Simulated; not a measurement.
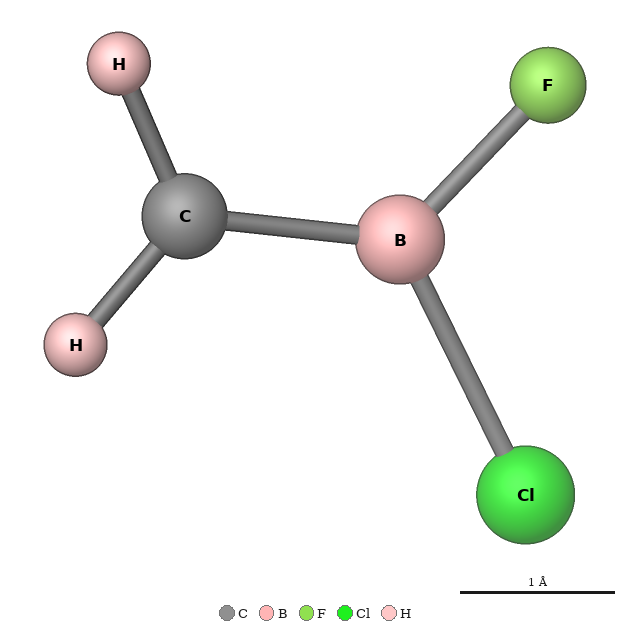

Atoms fade into the background with distance from the viewer. Charge −1, singlet. Computed geometry: PBE-D4/def2-SVPD optimisation. No frequency run is at hand to confirm it as a minimum. Masses are those of the most abundant isotopes; constants are for the rigid equilibrium geometry.

### What kind of rotor is it, and what are its rotational constants in MHz?

An asymmetric top (Cs): A = 8984, B = 4414, C = 2960 MHz. Ray's parameter κ is −0.52, nearer the prolate limit.

Cost: the calculation behind this (6 atoms in its input) needed 9 s (wall time) on 2 threads of Intel Xeon 6975P-C. The host was shared with other jobs. The program was a development build.
